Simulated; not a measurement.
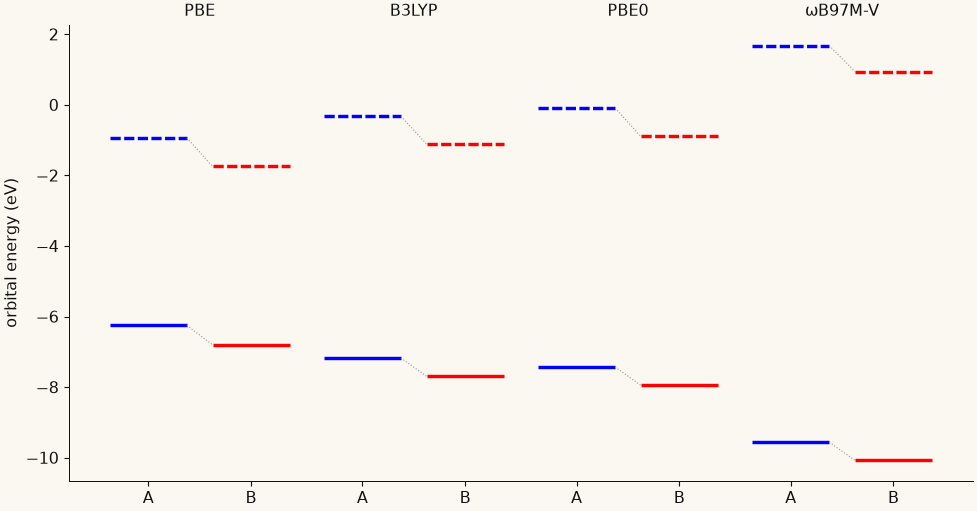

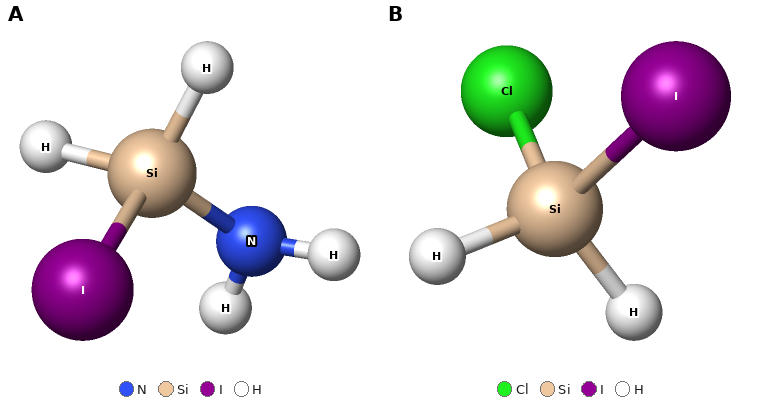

One change: A, SiNH₄I (SMILES N[SiH2]I), becomes B, SiH₂ICl (SMILES Cl[SiH2]I). NH₂ on Si is replaced by Cl. HOMO (solid) and LUMO (dashed) computed in def2-TZVPP at PBE0-D4/def2-TZVP geometries, both minima by their frequencies, gas phase. Empty levels above zero depend strongly on the basis.

Question: What does the change do to HOMO and LUMO?

Answer: PBE: the HOMO falls by 0.55 eV, the LUMO falls by 0.81 eV, and the separation goes from 5.31 to 5.05 eV. B3LYP: the HOMO falls by 0.52 eV, the LUMO falls by 0.79 eV, and the separation goes from 6.85 to 6.58 eV. PBE0: the HOMO falls by 0.52 eV, the LUMO falls by 0.80 eV, and the separation goes from 7.34 to 7.06 eV. ωB97M-V: the HOMO falls by 0.51 eV, the LUMO falls by 0.74 eV, and the separation goes from 11.24 to 11.02 eV.

Question: Do the functionals agree on the effect?

Answer: They agree on the direction for both levels; the HOMO shift lies between −0.55 and −0.51 eV and the LUMO shift between −0.81 and −0.74 eV, while the separations themselves differ by up to 6.0 eV between functionals.

Known limits of this run: core potentials past krypton; spin-orbit coupling is left out, and with I it can shift these values.
